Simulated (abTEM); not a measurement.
# How LiNbO₃ diffracts electrons along [001]

LiNbO₃ (space group R3c, No. 161); a = 5.194 Å and c = 13.991 Å. A parallel beam of 300 keV electrons enters along [001]; the intensities behind ever thicker crystals come from a multislice simulation (abTEM), averaged over 3 snapshots of vibrating atoms. Each diffracted beam stands for itself alone; its equivalents by symmetry are as strong.

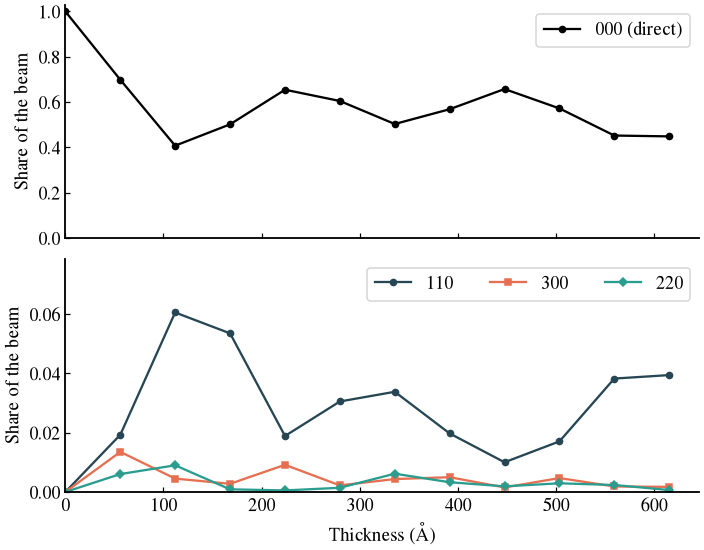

The direct beam falls to 41 % near 112 Å and is back at 65 % near 224 Å. Electrons scatter so strongly that those in the diffracted beams are scattered back again; in thick crystals intensity swings to and fro between the beams. The strongest diffracted beam, 110, reaches 6.1 % at 112 Å. The potential includes the change by bonding. With free atoms instead, the largest difference among the thicknesses shown is on 000 at 168 Å: 43.0 instead of 50.2 %. The points lie 56 Å apart, so quicker swings would not show.

Run time: 2.4 min on 1 thread of Arm Neoverse V2, shared host (abTEM, diffraction pattern, LiNbO3).
